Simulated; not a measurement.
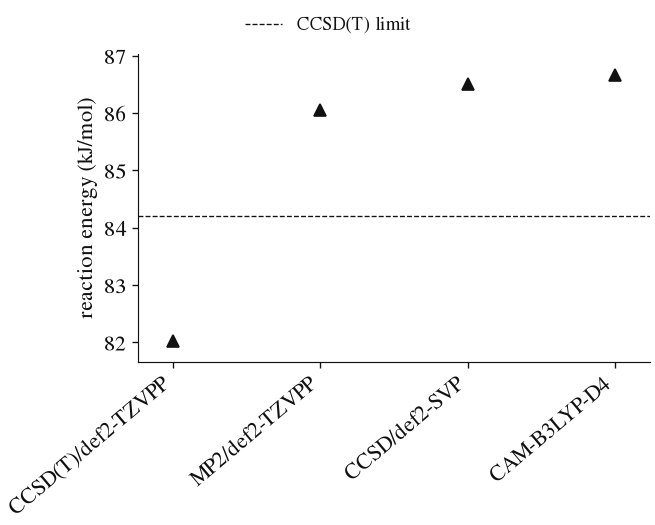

Electronic reaction energy of GeH₂IF ([F][GeH2][I]) + C₃H₆F₂O (CCOC(F)F) → CH₅GeI ([CH3][GeH2][I]) + C₂H₃F₃O (FCOC(F)F) (SMILES in brackets) at several levels (functionals in def2-TZVPP unless a basis is named), isolated molecules at PBE0-D4 triple-zeta geometries, minima by their frequencies, no zero-point or thermal terms. The line is frozen-core CCSD(T) at the basis limit (MP2 extrapolated from triple and quadruple zeta, plus CCSD(T) less MP2 in a smaller set). The distance of CCSD(T)/def2-TZVPP, MP2/def2-TZVPP and CCSD/def2-SVP to the limit includes basis error. Core potentials past Kr.

Which level comes closest to the line (CCSD(T) limit), and which misses most?

Answer. Closest MP2/def2-TZVPP (86.0 kJ/mol), against 84.2 kJ/mol; farthest CAM-B3LYP-D4 (86.7 kJ/mol).

What range do the values span, the line included?

Answer. From 82.0 kJ/mol (CCSD(T)/def2-TZVPP) to 86.7 kJ/mol (CAM-B3LYP-D4).

Caveats: no scalar relativity up to krypton; outer-core shells are correlated without core-valence functions, which makes the correlated values less sure; spin-orbit coupling is left out, and with I it can shift these values; one conformer of each flexible molecule.
